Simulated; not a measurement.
# Al(110) / 1 layer Rh(110) / Al(110): resistance against film thickness

Wanted: interface resistance and thickness dependence for Al(110) / 1 layer Rh(110) / Al(110).

Calculated with an electronic-structure code; plane-wave DFT, PBE, PAW files; ballistic transport by layer matching (Landauer), zero bias; PAW set soft_1, in the first sound run; inputs show where later runs differ.

**1. The structure**

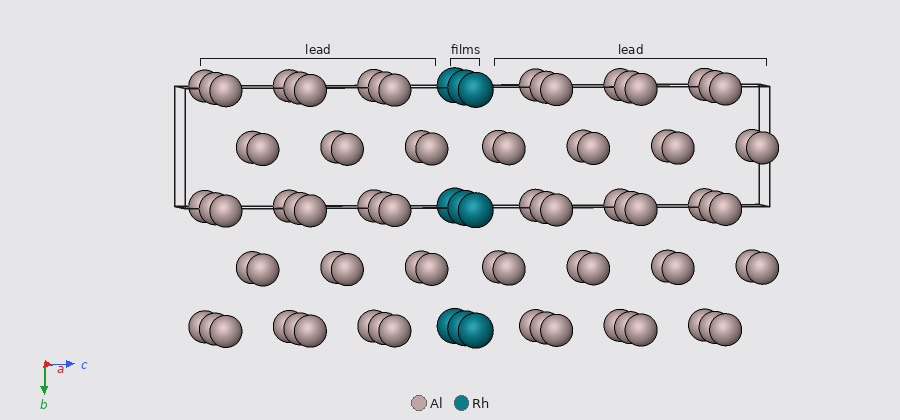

The starting structure, seen from the side, with the c axis across the page (aluminium light grey, rhodium blue). 2×2×1 cells are drawn. Some periodic images of atoms are drawn too.

The cell holds 14 atoms: 13 Al and 1 Rh. Its edges and angles: a = 2.862 Å, b = 4.048 Å, c = 19.792 Å, α = 90.0°, β = 90.0°, γ = 90.0°. It derives from Al and Rh. Regions: lead, 13 atoms (13 Al); films, 1 atom (1 Rh). The structure is stacked along c, and the current runs across the ab planes.

**2. With 1 layer**

The film is laid into the lead at the lead's in-plane lattice, and the cell closes on the lead's own image. The mesh across the current, 26×18, is finer than the density's, because channels open and close sharply across the zone. Energies from -1 to 1 eV in steps of 0.036 eV cover the slope of the Fermi function at 300 K, so the program can form a conductance.

input.yaml reads:

```yaml
crystal:
  lattice:
    - [2.862347037, 0.0, 0.0]
    - [0.0, 4.04797, 0.0]
    - [0.0, 0.0, 19.7920998298]
  atoms:
    - { symbol: Al, position: [0.0, 0.0, 0.0361551713] }
    - { symbol: Al, position: [0.5, 0.5, 0.1084655138] }
    - { symbol: Al, position: [0.0, 0.0, 0.1807758564] }
    - { symbol: Al, position: [0.5, 0.5, 0.2530861989] }
    - { symbol: Al, position: [0.0, 0.0, 0.3253965415] }
    - { symbol: Al, position: [0.5, 0.5, 0.397706884] }
    - { symbol: Rh, position: [0.0, 0.0, 0.4638448287] }
    - { symbol: Al, position: [0.5, 0.5, 0.5299827734] }
    - { symbol: Al, position: [0.0, 0.0, 0.602293116] }
    - { symbol: Al, position: [0.5, 0.5, 0.6746034585] }
    - { symbol: Al, position: [0.0, 0.0, 0.7469138011] }
    - { symbol: Al, position: [0.5, 0.5, 0.8192241436] }
    - { symbol: Al, position: [0.0, 0.0, 0.8915344862] }
    - { symbol: Al, position: [0.5, 0.5, 0.9638448287] }
kpoints:
  mp_grid: { grid: [13, 9, 2] }
hamiltonian:
  xc: pbe
  pseudopotentials: { kind: paw, paw: { folder: soft_1 } }
scf:
  occupations: { method: fermi_dirac, width: 0.1 }
output:
  transmission: { leads: [[0, 1]], kmesh: [26, 18], e_range: [-1.0, 1.0], de: 0.036 }
  write_potential: true
  write_density: true
  volumetric_format: npy
  elf: true
```

Command:

```
$ dft run input.yaml --threads 4 --pin off --max-ram 8192MiB --backend cpu --events-out ev --progress --plain --runs-dir out
```

Numbers of over 12 decimals in the logs are rounded to 6 here.

The log of the run:

```text
Engine: dft, x86_64-unknown-linux-gnu
Pseudopotentials: kind: paw
Pseudopotential: Al, paw, valence charge 3, recommended cutoff 420 eV (normal), soft_1/Al.paw
Pseudopotential: Rh, paw, valence charge 17, recommended cutoff 420 eV (normal), soft_1/Rh.paw
Functional definition: PBE
  parameter kappa = 0.804
  parameter beta = 0.066725
  exchange = pbe_x(kappa = kappa, mu = beta*pi^2/3)
  correlation = pbe_c(beta = beta)
Crystal: 14 atoms, lattice volume = 229.325 Å³
Basis set: ecut = 420 eV, 4495 PW (Γ)
Bands: 42, of which v1, the nominal top of the filled ones, is band 28 counted from 1 (27 counted from 0)
Symmetry: 8 space group operations
Space group: Pmmm (ITA 47), of the structure as read, at distance tolerance 6.1e-5 Å
k-points: 70 of 234
Non-local potential: Al, projectors of the file, l = 0: 2, l = 1: 2, l = 2: 1
Non-local potential: Rh, projectors of the file, l = 0: 3, l = 1: 2, l = 2: 2, l = 3: 1
PAW form: soft (Blöchl's): semilocal exchange-correlation on the pseudo side does not see the compensation charge
PAW one-centre angular grid: Al, 110 points (default); XC on 64 Gauss nodes
PAW one-centre angular grid: Rh, 590 points (default); XC on 64 Gauss nodes
Initial density: superposition of atomic densities (chi_scale 0.1, normalization cell, long waves of neutral atoms (reshape's long-wave potential 4.25 eV rms, cloud 2.63 Å wide))
Initial wavefunctions: pseudopotential atomic-orbital guess
Functional: x = pbe(κ = 0.804, μ = 0.219515), c = pbe(β = 0.066725)
SCF iter   1: F=—  HF=-13402.951510 eV  |F-HF|=—  |Δ(HF+E_count)|=         —  Δρ=1.67e-1  dr2=3.40e2  ethr=3.10e-3  ⟨swp⟩=7.2  Hψ=13747  notcnv=0  defer=7
preconditioner: auto → Kerker (q_TF=auto, 2.157 Å⁻¹)  [metal: Δε(μ)=0.008 eV  Ē_g=6.605 eV  σ=0.100 eV  W_gap=0.02  n_scr=30 (ndim 8)  ℏωp=17.0 eV  f_vac=0.000  D(μ)=6.94/eV (n_scr^D=46)]
SCF iter   2: F=—  HF=-13393.383403 eV  |F-HF|=—  |Δ(HF+E_count)|=    9.57e0  Δρ=4.80e-2  dr2=2.77e1  ethr=3.10e-3  ⟨swp⟩=4.1  Hψ=7714  notcnv=0  defer=77
SCF iter   3: F=—  HF=-13392.485788 eV  |F-HF|=—  |Δ(HF+E_count)|=   8.98e-1  Δρ=1.04e-2  dr2=1.67e0  ethr=3.10e-3  ⟨swp⟩=2.7  Hψ=5220  notcnv=0  defer=97
SCF iter   4: F=—  HF=-13392.378734 eV  |F-HF|=—  |Δ(HF+E_count)|=   1.07e-1  Δρ=5.22e-3  dr2=2.15e-1  ethr=2.99e-3  ⟨swp⟩=1.9  Hψ=3436  notcnv=0  defer=99
SCF iter   5: F=—  HF=-13392.367254 eV  |F-HF|=—  |Δ(HF+E_count)|=   1.15e-2  Δρ=1.42e-3  dr2=5.07e-2  ethr=3.84e-4  ⟨swp⟩=1.8  Hψ=3186  notcnv=0  defer=112
SCF iter   6: F=—  HF=-13392.365613 eV  |F-HF|=—  |Δ(HF+E_count)|=   1.64e-3  Δρ=4.52e-4  dr2=7.49e-3  ethr=9.04e-5  ⟨swp⟩=1.0  Hψ=2836  notcnv=0  defer=112
SCF iter   7: F=—  HF=-13392.365431 eV  |F-HF|=—  |Δ(HF+E_count)|=   1.82e-4  Δρ=2.24e-4  dr2=2.08e-3  ethr=1.34e-5  ⟨swp⟩=1.0  Hψ=2833  notcnv=0  defer=112
SCF iter   8: F=—  HF=-13392.365342 eV  |F-HF|=—  |Δ(HF+E_count)|=   8.88e-5  Δρ=7.32e-5  dr2=1.01e-4  ethr=3.71e-6  ⟨swp⟩=1.0  Hψ=2824  notcnv=0  defer=112
SCF iter   9: F=—  HF=-13392.365334 eV  |F-HF|=—  |Δ(HF+E_count)|=   7.51e-6  Δρ=1.81e-5  dr2=9.60e-6  ethr=1.80e-7  ⟨swp⟩=1.2  Hψ=2843  notcnv=0  defer=112
SCF iter  10: F=—  HF=-13392.365366 eV  |F-HF|=—  |Δ(HF+E_count)|=   3.16e-5  Δρ=1.57e-6  dr2=2.77e-8  ethr=1.79e-10  ⟨swp⟩=11.0  Hψ=12679  notcnv=0
SCF iter  11: F=-13392.365366 eV  HF=-13392.365366 eV  |F-HF|=3.89e-10  |Δ(HF+E_count)|=   2.18e-9  Δρ=2.36e-7  dr2=4.49e-10  ethr=4.95e-11  ⟨swp⟩=1.7  Hψ=6267  notcnv=0
SCF 1 converged in 11 iterations: F = -13392.365366 eV  dr2 = 4.49e-10
  greatest PAW one-centre occupation: 1.000 electrons in one spin orbital (limit 2), on the Rh atom at site 6 (counted from 0), in its partial waves of l = 0
transmission: 364 of 3640 steps passed
transmission: 728 of 3640 steps passed
[...]
transmission: 3640 of 3640 steps passed
SCF converged after 11 iterations
Free energy (F): -13392.365366 eV
Harris-Foulkes:  -13392.365366 eV  (|F-HF|=3.89e-10)
Internal energy: -13392.182856 eV  (E = F + TS)
E sigma→0 (E₀):  -13392.274111 eV
Entropy (-TS):   -0.182510 eV (-13.036 meV/atom)
Fermi energy:    8.722436 eV
--- Per-component energies (eV) ---
  E_band       = -142.841737
  E_kinetic    = 827.981702
  E_local      = -6786.756074  (includes V_loc(G=0)·N_el)
  E_nonlocal   = 427.704247
  E_hartree    = 3176.828661
  E_xc         = -690.837030
  E_vxc        = -631.306396  (∫ρ·V_xc dr)
  E_paw        = -9705.515918  (= ΣΔE_a)
  E_vpaw       = -334.123837  (= ΣTr[D̂ρ^β])
  E_aug_tail   = 0.000146  (compensation charges beyond the density's cutoff)
  E_ewald      = -641.588590
  E_smearing   = -0.182510  (= −TS)
  E_closure    = 0.000000  (closes the sum)
  Σ components = -13392.365366   (vs F -13392.365366, Δ=0.00e0)
--- Band table (eV; the first three rows and the last of 70) ---
  k-point 0: bands = [... 24 lower, 7.6110, 7.6630, 7.6934, 8.4813, 8.6841, 9.4715, 9.6467, 9.8225, ... 10 higher]
  k-point 1: bands = [... 24 lower, 7.6074, 7.9915, 8.5111, 8.5732, 8.8919, 8.9193, 9.5527, 9.6906, ... 10 higher]
  k-point 2: bands = [... 24 lower, 8.0008, 8.4089, 8.4511, 8.6961, 9.0123, 9.6072, 10.1096, 10.6125, ... 10 higher]
  k-point 69: bands = [... 24 lower, 6.5030, 6.7358, 6.8461, 7.1380, 7.1568, 7.3133, 7.8065, 7.8671, ... 10 higher]
--- Transmission ---
  basis      : 101 plane waves across, 26 finite elements along
  points     : 140, standing for a mesh of 26 x 18
  filling    : by the input's occupations and mesh, since the crystals that have channels conduct as metals do. If one of these is a semiconductor, that mesh has misplaced its level
  energies   : 56 from -1.000000 to 0.980000 eV about the Fermi level, 0.036000 eV apart; the leads are filled to 0.000000 eV, and channels, transmission and decay are at 0.008000 eV
  crystal 0  : Al2, at the sites [0, 1], period 2.8623 Å, over 18.61 Å; its Hamiltonian steps by up to 7.5 meV
    offset         : up to 0.0000 Å between an atom of the period and one for which it stands
    filled         : 5.9 meV under the level at which it is neutral
    channels       : 2.168803e0 a spin
    conductance    : 1.4545e15 S/m² at 300 K; may be off by some 0.0 % by where its bands' edges are placed, 7.0 % from the k-mesh, 0.0 % from the distance to neutral
    slowest decay  : 0.0105 /Å at (0.5000, 0.3333)
  junction   : crystal 0 to crystal 0, -0.00 to 16.93 Å
    transmission   : 1.117232e0 a spin
    conductance    : 7.4270e14 S/m² at 300 K (7.7720e14 on every other point, 7.4214e14 on every other energy)
    error estimate : 0.1 % from the energy spacing and 0.0 % from band edges of the leads and from resonances (wavevectors taken as independent; lower de), 6.1 % from the k-mesh, 1.4 % from the steps of its leads' Hamiltonians or their offsets (lay more layers), 0.1 % from the distance to neutral
    resistance     : 6.5896e-4 Ω µm² beyond half of each lead's own
```

It took 3.4 min on 4 threads of Intel Xeon Platinum 8488C (Sapphire Rapids), shared host; peak memory 0.93 GiB; 13 min of CPU time.

The column dr2 measures how far the density is from self-consistency, as an energy; F and HF (Harris–Foulkes) agree once it is small.

This step gave:

```yaml
free_energy: -13392.3654 eV
energy_at_zero_smearing: -13392.2741 eV
fermi_energy: 8.722 eV
cell_area: 11.59 Å²
step_of_the_lead_s_potential: 7.5 meV
ballistic_conductance_of_the_lead: 1.45e15 S/m²
estimated_errors_of_the_lead_s_conductance: 0, 7, 0 % (band edges, k-mesh, distance from neutral)
lead_conductance_per_cell: 2.175 G₀
conductance_of_the_junction: 7.43e14 S/m²
junction_conductance_per_cell: 1.111 G₀
estimated_errors_of_the_junction_s_conductance: 0.1, 0, 6.1, 1.4, 0.1 % (energy step, band edges, k-mesh, leads' steps, distance from neutral)
area_resistance_that_the_stack_adds_contact_term_taken_off_spin_by_spin: 0.6590 fΩ m²
```

Per spin. Table of transmission, zone mean by energy, zero at the Fermi level:

| energy (eV) | transmission, zone mean |
| --- | --- |
| -1.000 | 1.06 |
| -0.856 | 1.08 |
| -0.784 | 1.06 |
| -0.604 | 1.07 |
| -0.388 | 1.05 |
| -0.208 | 1.04 |
| 0.008 | 1.12 |
| 0.188 | 1.12 |
| 0.404 | 1.20 |
| 0.440 | 1.21 |
| 0.584 | 1.19 |
| 0.800 | 1.20 |

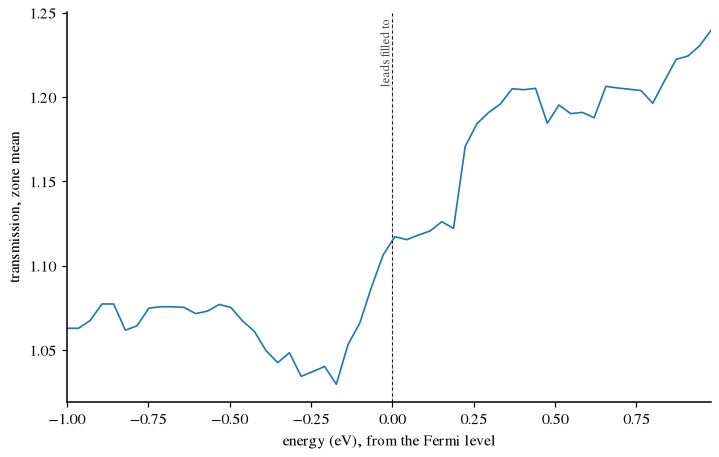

Transmission, zone mean against energy.

Per spin. Open channels, zone mean, lead against energy, zero at the Fermi level:

| energy (eV) | open channels, zone mean, lead |
| --- | --- |
| -1.000 | 2.08 |
| -0.892 | 2.12 |
| -0.784 | 2.08 |
| -0.712 | 2.12 |
| -0.604 | 2.08 |
| -0.496 | 2.07 |
| -0.388 | 2.08 |
| -0.316 | 2.07 |
| -0.208 | 2.04 |
| -0.100 | 2.06 |
| 0.008 | 2.17 |
| 0.116 | 2.24 |
| 0.188 | 2.28 |
| 0.296 | 2.37 |
| 0.404 | 2.35 |
| 0.512 | 2.32 |
| 0.584 | 2.29 |
| 0.692 | 2.37 |
| 0.800 | 2.40 |
| 0.908 | 2.43 |

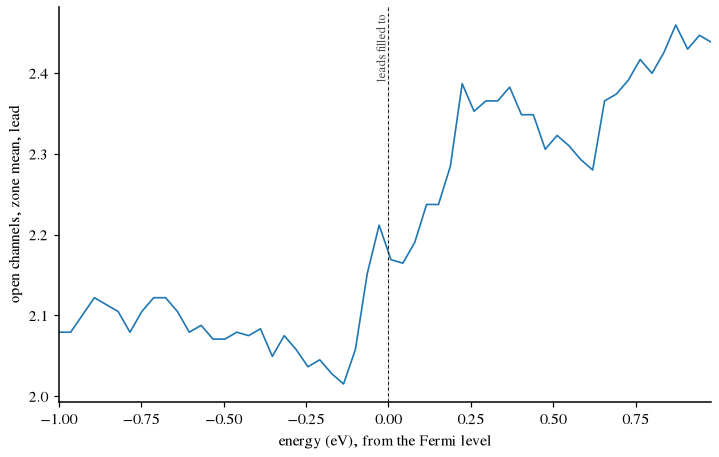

Open channels, zone mean, lead against energy.

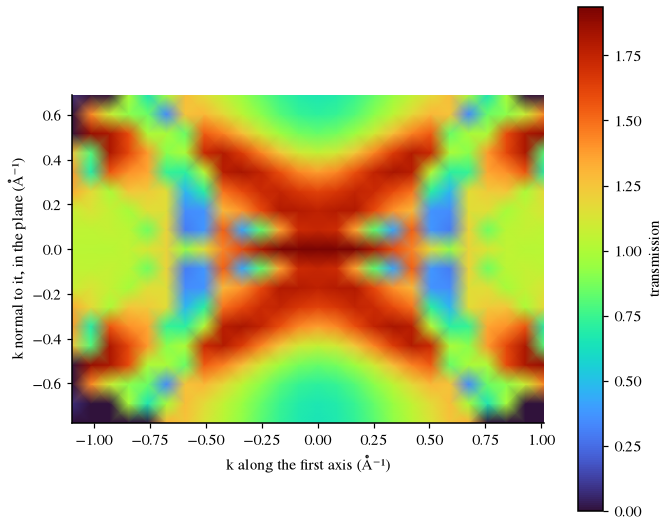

Transmission over k1 and k2. At 0.0080 eV from the Fermi level.

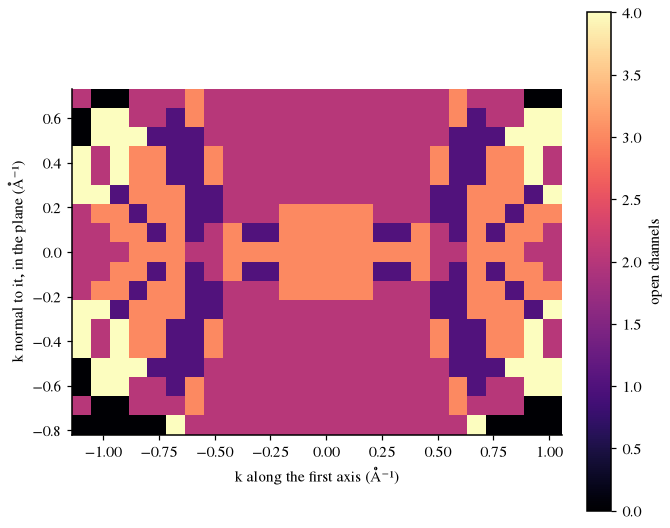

Open channels over k1 and k2. At 0.0080 eV from the Fermi level.

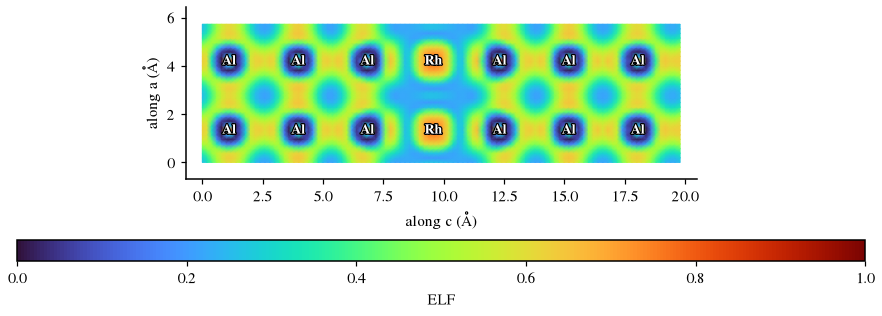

ELF in the ca plane at fractional y = 0.000, with atoms of Al and Rh within 0.2 Å of it. It is the smooth field of the valence electrons, not physical close to the nuclei. The map starts off the cell's origin, so that atoms lie inside it.

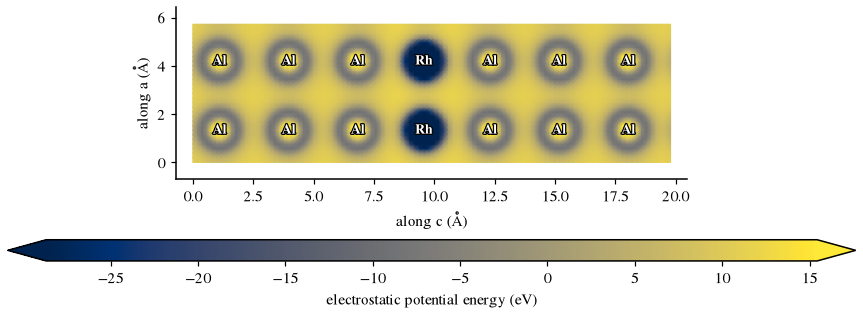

Electrostatic potential energy in the ca plane at fractional y = 0.000, with atoms of Al and Rh within 0.2 Å of it. With pseudopotentials it is smooth inside the atoms' cores, unlike the true potential. The map starts off the cell's origin, so that atoms lie inside it.

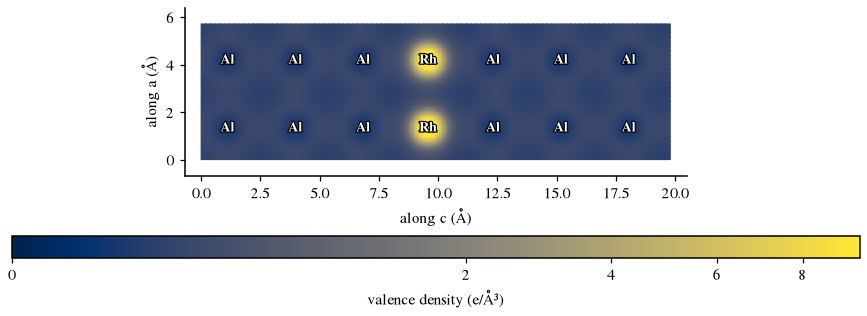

Valence density in the ca plane at fractional y = 0.000, with atoms of Al and Rh within 0.2 Å of it. It is the smooth field of the valence electrons, not physical close to the nuclei. The map starts off the cell's origin, so that atoms lie inside it. The colour scale is stretched toward low values.

The lead's potential steps by 7.5 meV from period to period, small in itself. The program estimates the junction's conductance to 6.1 % from the k-mesh, 0.1 % from the leads' distance from neutral and 1.4 % from their steps.

By hand: 1/G − 1/G_lead = 1/0.7427 − 1/1.454 = 0.659 fΩ m² with G in 10¹⁵ S/m².

**3. With 3 layers, film layers 3**

The stack now holds 3 film layers; the k-mesh follows the cell, and the energies span -0.27 to 0.27 eV.

System of this step: Al(110) / 3 layers Rh(110) / Al(110). The cell holds 16 atoms: 13 Al and 3 Rh. Cell: a = 2.862 Å, b = 4.048 Å, c = 22.166 Å, α = 90.0°, β = 90.0°, γ = 90.0°. It derives from Al and Rh. Regions: lead, 13 atoms (13 Al); films, 3 atoms (3 Rh). The structure is stacked along c, and the current runs across the ab planes.

input.yaml reads:

```yaml
crystal:
  lattice:
    - [2.862347037, 0.0, 0.0]
    - [0.0, 4.04797, 0.0]
    - [0.0, 0.0, 22.1657880079]
  atoms:
    - { symbol: Al, position: [0.0, 0.0, 0.0322833891] }
    - { symbol: Al, position: [0.5, 0.5, 0.0968501673] }
    - { symbol: Al, position: [0.0, 0.0, 0.1614169456] }
    - { symbol: Al, position: [0.5, 0.5, 0.2259837238] }
    - { symbol: Al, position: [0.0, 0.0, 0.290550502] }
    - { symbol: Al, position: [0.5, 0.5, 0.3551172802] }
    - { symbol: Rh, position: [0.0, 0.0, 0.4141726499] }
    - { symbol: Rh, position: [0.5, 0.5, 0.4677166109] }
    - { symbol: Rh, position: [0.0, 0.0, 0.5212605719] }
    - { symbol: Al, position: [0.5, 0.5, 0.5803159415] }
    - { symbol: Al, position: [0.0, 0.0, 0.6448827198] }
    - { symbol: Al, position: [0.5, 0.5, 0.709449498] }
    - { symbol: Al, position: [0.0, 0.0, 0.7740162762] }
    - { symbol: Al, position: [0.5, 0.5, 0.8385830544] }
    - { symbol: Al, position: [0.0, 0.0, 0.9031498327] }
    - { symbol: Al, position: [0.5, 0.5, 0.9677166109] }
kpoints:
  mp_grid: { grid: [13, 9, 2] }
hamiltonian:
  xc: pbe
  pseudopotentials: { kind: paw, paw: { folder: soft_1 } }
scf:
  occupations: { method: fermi_dirac, width: 0.1 }
output:
  transmission:
    leads: [[0, 1]]
    kmesh: [26, 18]
    e_range: [-0.27, 0.27]
    de: 0.036
  write_potential: true
  write_density: true
  volumetric_format: npy
```

The log of the run:

```text
[...]
Crystal: 16 atoms, lattice volume = 256.828 Å³
Basis set: ecut = 420 eV, 5035 PW (Γ)
Bands: 61, of which v1, the nominal top of the filled ones, is band 45 counted from 1 (44 counted from 0)
Symmetry: 8 space group operations
[...]
k-points: 70 of 234
[...]
--- Transmission ---
  basis      : 101 plane waves across, 31 finite elements along
  points     : 140, standing for a mesh of 26 x 18
[...]
filled         : 7.6 meV under the level at which it is neutral
    channels       : 2.168803e0 a spin
[...]
slowest decay  : 0.0133 /Å at (0.5000, 0.3333)
  junction   : crystal 0 to crystal 0, 0.00 to 19.30 Å
    transmission   : 7.252868e-1 a spin
[...]
resistance     : 1.4371e-3 Ω µm² beyond half of each lead's own
[key lines of the parts left out:]
SCF converged after 10 iterations
Free energy (F): -26198.190502 eV
Fermi energy:    10.140529 eV
```

Run time: 2 min. Hardware: 4 threads; peak memory 1.2 GiB; 7.5 min of CPU time.

Numbers from this step:

```
free energy                                                                : -26198.1905 eV
energy at zero smearing                                                    : -26198.0495 eV
Fermi energy                                                               : 10.14 eV
step of the lead's potential                                               : 6.7 meV
lead conductance per cell                                                  : 2.174 G₀
conductance of the junction                                                : 4.71e14 S/m²
junction conductance per cell                                              : 0.7038 G₀
estimated errors of the junction's conductance                             : 0.1, 0, 7.5, 4.2, 0.4 % (energy step, band edges, k-mesh, leads' steps, distance from neutral)
area resistance that the stack adds (contact term taken off, spin by spin) : 1.437 fΩ m²
```

Per spin. The transmission, zone mean by energy, zero at the Fermi level:

| energy (eV) | transmission, zone mean |
| --- | --- |
| -0.270 | 0.725 |
| -0.234 | 0.711 |
| -0.198 | 0.683 |
| -0.162 | 0.683 |
| -0.126 | 0.662 |
| -0.090 | 0.657 |
| -0.054 | 0.689 |
| -0.018 | 0.689 |
| 0.018 | 0.725 |
| 0.054 | 0.717 |
| 0.090 | 0.729 |
| 0.126 | 0.728 |
| 0.162 | 0.731 |
| 0.198 | 0.759 |
| 0.234 | 0.777 |
| 0.270 | 0.803 |

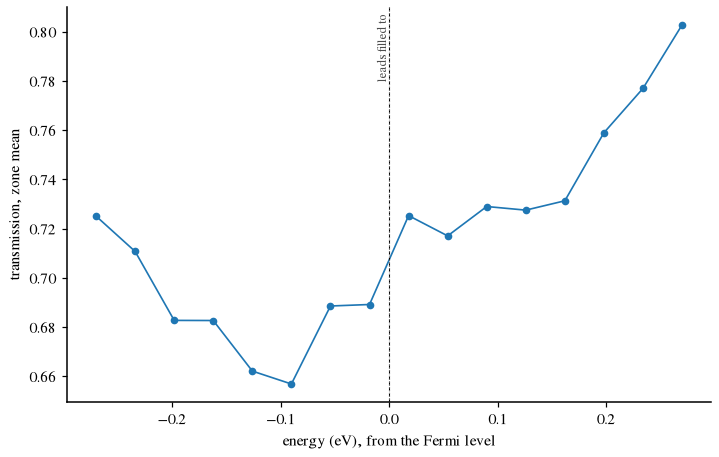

Transmission, zone mean, plotted against energy.

The conductance of the junction is 4.7e14 S/m², 37 % under the 7.4e14 S/m² of the last finished run.

(Continued in part 2 of 3.)

[Logs are printed without paths, hosts, clocks, repeated set-up lines and the standing remarks that a program may print on its own settings, such as how far it seeks lower states.]

[Hosts, paths, dates, database ids (printed as entryN), source tags and the programs' standing remarks are cut or masked in the printed files.]
